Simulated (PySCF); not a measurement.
C$_{6}$H$_{4}$F$_{2}$ (SMILES Fc1ccccc1F)

Input

```
{"job": {"kind": "sp", "xc": "wB97X", "basis": "def2-TZVP", "d3": "d3bj", "grid": 2}, "charge": 0, "multiplicity": 1}
F      1.765308    -2.013710    -0.095182
C      0.873299    -1.031972    -0.046986
C     -0.482054    -1.310600     0.053217
C     -1.399702    -0.260803     0.098945
C     -0.955465     1.059050     0.048318
C      0.408288     1.336011    -0.052364
C      1.318043     0.289774    -0.102680
F      2.619749     0.527217    -0.210381
H     -0.797159    -2.355001     0.091013
H     -2.466404    -0.480435     0.173056
H     -1.671125     1.882518     0.084603
H      0.787723     2.358603    -0.094793
```

Command:

```sh
OMP_NUM_THREADS=1 python redox_run.py task.json out
```

Geometry: PBE0-D3(BJ)/def2-SVP.

Computed with PySCF, DFT single point, gas phase, functional wB97X.

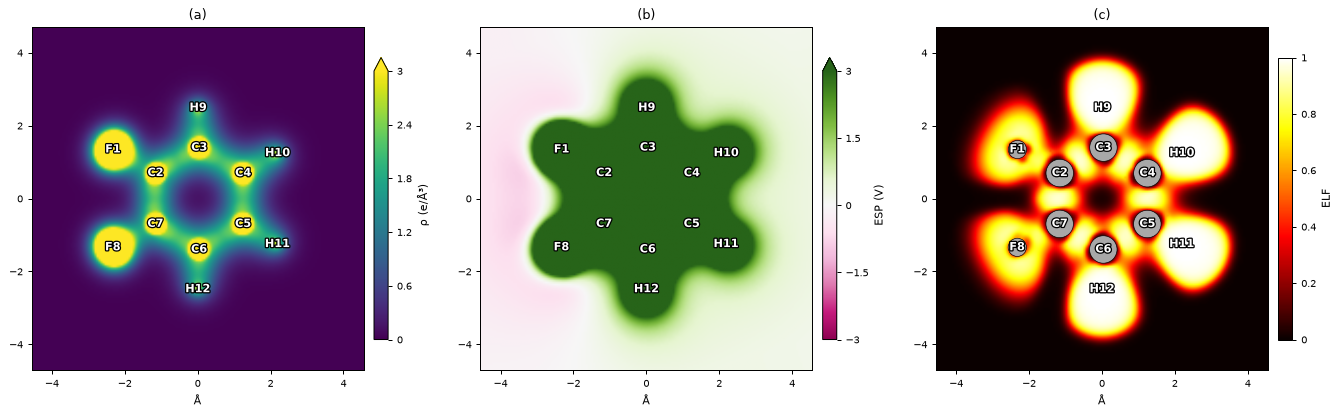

Figure 1. (a) total electron density; (b) electrostatic potential; (c) electron localisation function on the molecular plane. Grey discs cover the atomic cores in the ELF map.

### What does the map show?

- The plane passes through F, C and H nuclei.
- C–F (1.33 Å): the density is about 2.4 e/Å³ at the midpoint; the ELF peaks at about 0.85 between the atoms, as expected for a shared but strongly polarised pair.
- C–C (1.39 Å): ρ at the midpoint is about 2.2 e/Å³; the ELF peaks at about 0.95 between the atoms: a covalent bond.
- C–H (1.09 Å): ρ is about 2 e/Å³ halfway; the ELF climbs to about 1 towards the hydrogen, as it does in any bond to H (an ordinary covalent bond to hydrogen).
- The ELF also peaks beside F8 and F1, away from the bonds: lone-pair regions.
- In this plane, outside the dense part of the molecule, the potential is most negative (−0.8 V) near F1 and F8.

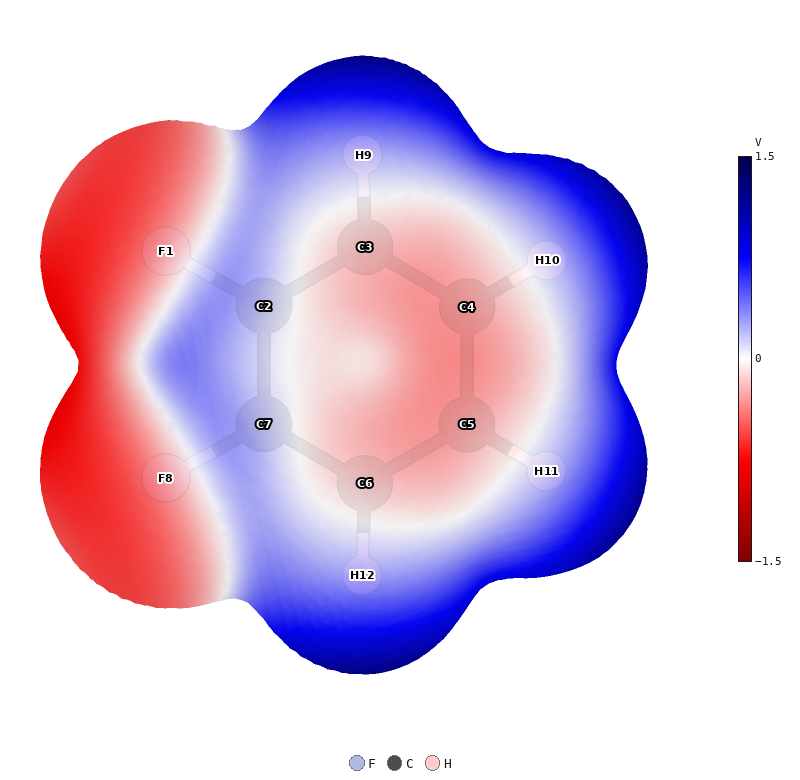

Figure 2. The electrostatic potential painted on the density surface at 0.002 e/bohr³, seen across its widest extent; the colour scale runs from red (negative) to blue (positive).

### Which sites attract a positive test charge, and which a negative one?

A positive charge is drawn to the negative regions and a negative charge to the positive ones. The most negative region (about −0.8 V, or −18 kcal/mol for a unit charge) lies over F1 and F8, the most positive (about +1.2 V, or +28 kcal/mol for a unit charge) over H9, H10, H11 and H12.

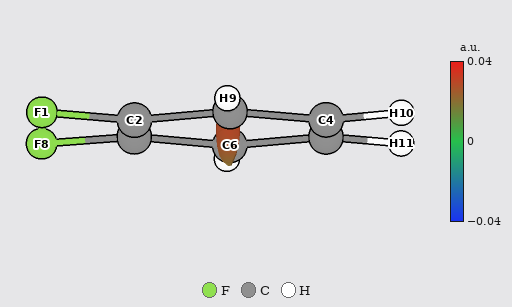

Figure 3. Non-covalent interaction (NCI) plot: the surface where the reduced density gradient is 0.4, for densities under 0.05 a.u., coloured by sign(λ₂)ρ; seen from one side.

### What holds or crowds the atoms apart from the covalent bonds?

Inside the ring or cage of C2, C3, C4, C5, C6 and C7: steric crowding (red).

Timing: the PySCF run behind this (12 atoms in its input) took 25 s (wall time) on one thread of Arm Neoverse V2, with a peak memory of 1.1 GiB. The host was shared with other jobs, which can slow a run.
